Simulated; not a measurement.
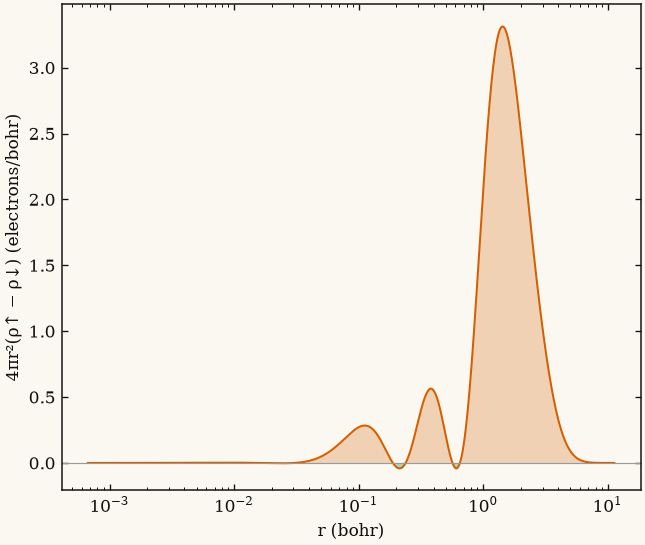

The rhenium ion Re⁺ in the configuration [Xe] 4f14 5d5 6s1 (high spin). All numbers are computed, not measured: non-relativistic Kohn-Sham, exchange-only LDA, spin-polarised, spherical densities, point nucleus (the in-house radial solver).

```
Z 75
configuration [Xe] 4f14 5d5 6s1
relativity non-relativistic
functional lda,
spin polarised
nucleus point
```

The plot shows the radial spin density.

> Describe it and give its main numbers.

The curve integrates to 6 unpaired electrons, held by 5d (+5) and 6s (+1). Its largest value, 3.31 electrons/bohr, lies near r = 1.4 bohr. Regions of the opposite sign hold 0.0037 electrons in all, from the polarisation of filled shells. At the nucleus the spin density is 11.4 bohr⁻³.

Time and hardware: the run behind this took 0.41 s on one thread (processor not recorded).
